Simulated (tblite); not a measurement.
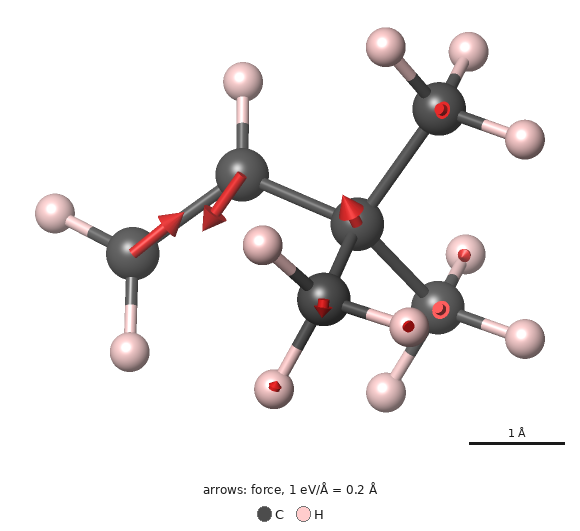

Starting geometry of C6H12 (charge +1, multiplicity 2) with the computed forces as red arrows. Style: ball-and-stick. Shown from a free direction.

Method: tblite, GFN2-xTB geometry optimisation, gas phase. 

What follows when this structure is relaxed?

It isn't relaxed: the largest force vector, on a C atom, is 3.76 eV/Å. The final displacements have little in common with the starting forces (cosine between the two patterns 0.26). The atom that moves furthest after the best rigid fit is an H atom (0.35 Å). By element the largest moves are H 0.35 Å, C 0.19 Å. Near-neighbour distances that change, for instance: C–C 1.453 → 1.334 Å, C–C 1.553 → 1.512 Å, C–C 1.546 → 1.574 Å, C–C 1.533 → 1.511 Å. Bond angles that change, for instance: C–C–C 110.2° → 94.8°, C–C–H 120.6° → 113.1°, C–C–H 110.7° → 104.7°. The energy falls by 0.516 eV in 64 geometry steps.

Cost: the GFN2-xTB geometry optimisation behind this (18 atoms in its input) took 0.34 s on one thread of Arm Neoverse V1, with a peak memory of 0.18 GiB. The host was shared, so the time is rough.
